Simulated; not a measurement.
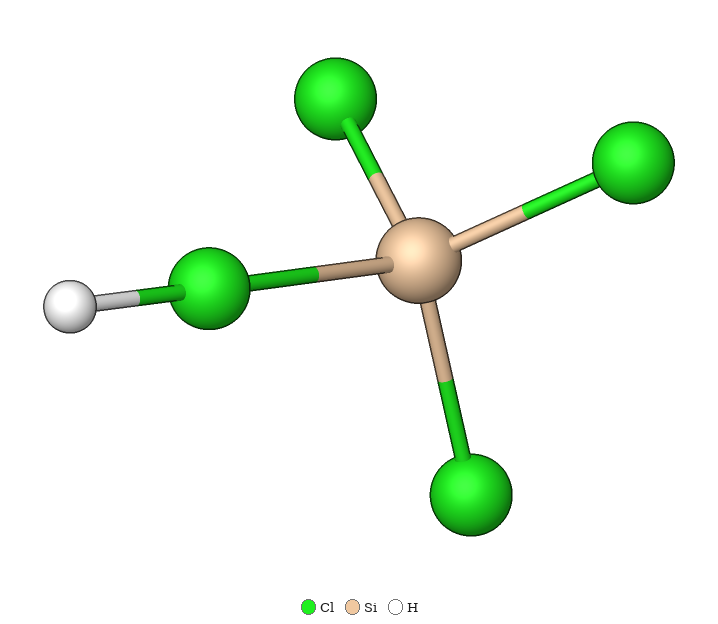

The species is neutral and a spin doublet. Sticks follow a distance rule. Harmonic vibrations computed with UKS PBE0-D4/def2-TZVP at a stationary point of the same level.

**Is this a minimum or a saddle point?**

A first-order saddle point: one imaginary frequency, 494i cm⁻¹.

**List the wavenumbers.**

12 modes: 494i, 85, 85, 166, 166, 216, 296, 296, 468, 609, 609, 885 cm⁻¹.

Time and hardware: the PBE0-D4/def2-TZVP vibrational analysis behind this (6 atoms in its input) took 76 s of wall time on 8 threads of Arm Neoverse V2. The host was shared, and the program was a development build.
